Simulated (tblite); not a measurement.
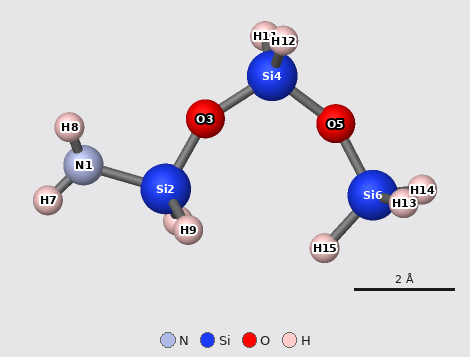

**Figure 1.** The structure as given in the input (ball-and-stick view, seen on its broad side; atoms are numbered from 1 in the order of the input). Bond lengths as drawn: H–N 1.01 Å, H–Si 1.45 to 1.47 Å, N–Si 1.72 Å and O–Si 1.61 to 1.62 Å.

**Si₃NH₉O₂: frequency calculation**

Si₃NH₉O₂, SMILES N[SiH2]O[SiH2]O[SiH3], computed with GFN2-xTB harmonic vibrations, gas phase (tblite 0.8.0).

It belongs to a series of runs on one base structure; here: H on Si replaced by NH2.

### What the program printed
```
mode    cm-1     km/mol
  1     -22.0      0.30
  2      41.7      1.18
  3      47.3      0.27
  4      55.6      1.35
  5      69.2      7.09
  6      98.7      4.30
  7     184.8      6.81
  8     225.5      2.54
  9     304.9     41.43
 10     495.3    192.30
 11     547.8     30.45
 12     550.4     11.50
 13     570.5    180.87
 14     595.0     22.04
 15     600.5     31.50
 16     604.2      9.96
 17     607.5     91.17
 18     625.0     92.08
 19     732.8    246.02
 20     760.1     72.29
 21     771.1    499.51
 22     782.8    321.57
 23     788.2    379.73
 24     800.2    144.29
 25     828.8    165.62
 26     844.6    247.47
 27     911.9    167.08
 28    1080.3    670.87
 29    1117.2    553.95
 30    1513.1     58.26
 31    2180.4    329.79
 32    2239.8    338.95
 33    2252.8    360.77
 34    2266.1    189.64
 35    2272.0    149.89
 36    2301.1    514.70
 37    2327.1    166.18
 38    3479.5      5.19
 39    3527.4      0.63
```

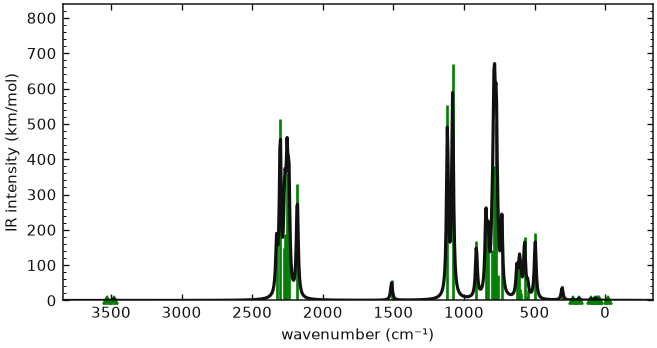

**Figure 2.** Harmonic infrared spectrum, unscaled: sticks (degenerate modes added up, dark ones marked on the axis) with a Lorentzian envelope of 16 cm⁻¹ full width, scaled to the tallest stick; imaginary modes are drawn at negative wavenumbers. 39 modes from 22i to 3527 cm⁻¹, 1 imaginary beyond 8i (22i cm⁻¹): not a clean minimum; so soft a mode can be a shallow saddle, an incomplete relaxation or noise of the force constants. The strongest line is at 1080 cm⁻¹ (671 km/mol).

This output came from the following input.

### The input
```
{"job": {"kind": "ir", "xc": "GFN2-xTB", "basis": "xTB"}, "charge": 0, "multiplicity": 1}
N      3.162756     0.097115    -0.454136
Si     1.541478     0.558733    -0.118256
O      0.703471    -0.808751    -0.366309
Si    -0.687874    -1.550320    -0.689908
O     -1.942648    -0.550834    -0.476902
Si    -2.621754     0.807876     0.078103
H      3.899647     0.770092    -0.331039
H      3.473708    -0.820025    -0.176566
H      1.245424     0.970357     1.260562
H      1.187634     1.586463    -1.093740
H     -0.705079    -1.909790    -2.099439
H     -0.807614    -2.627137     0.283024
H     -3.093280     0.534368     1.436232
H     -3.720989     1.057589    -0.852600
H     -1.639293     1.892252     0.073406
```

The first line tells a small driver script what to run in tblite; the rest is the geometry in Å.

Run as:
```bash
OMP_NUM_THREADS=1 python <driver script> task.json out
```

### Results in brief

| quantity | value |
| --- | --- |
| outcome | converged |
| total energy | −573.6336 eV |
| zero-point energy | 57.1850 kcal/mol |
| hardware | 1 CPU thread, shared host |
| wall time | 0.88 s |
| peak memory | 0.18 GiB |

Hardware used: one thread of Arm Neoverse N1. The machine was shared with other jobs.
